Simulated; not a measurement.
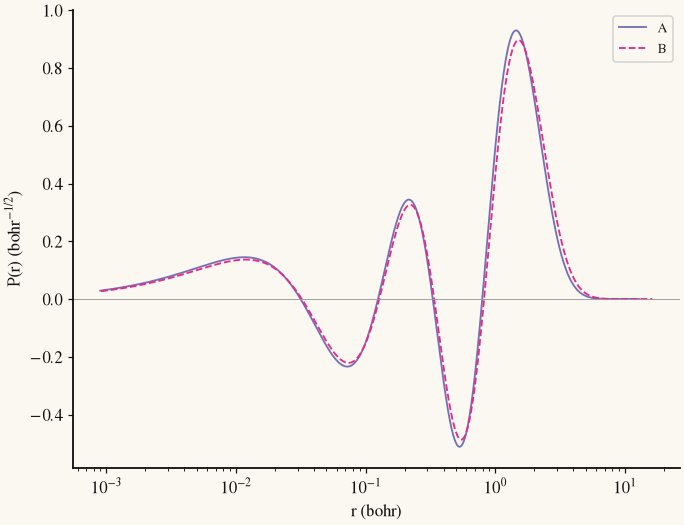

Two nuclei with the same 55 electrons, [Xe] 6s1 (high spin), were computed: Ba⁺; Cs. The calculation used the in-house radial solver at this level: scalar-relativistic Kohn-Sham, LB94 model potential, spin-polarised, spherical densities, finite nucleus.

The plot shows P(r) = r R(r) of the 5s up orbital in both runs (large components where relativistic).

Assign A and B.

A is Ba⁺ (⟨r⟩ = 1.61 bohr, eigenvalue −44.9 eV); B is Cs (⟨r⟩ = 1.71 bohr, eigenvalue −31.5 eV). The larger nuclear charge pulls the orbital in.

Cost: of two timed runs behind this, the shorter needed 11 s of wall time and the longer 19 s, on one thread (processor not recorded).
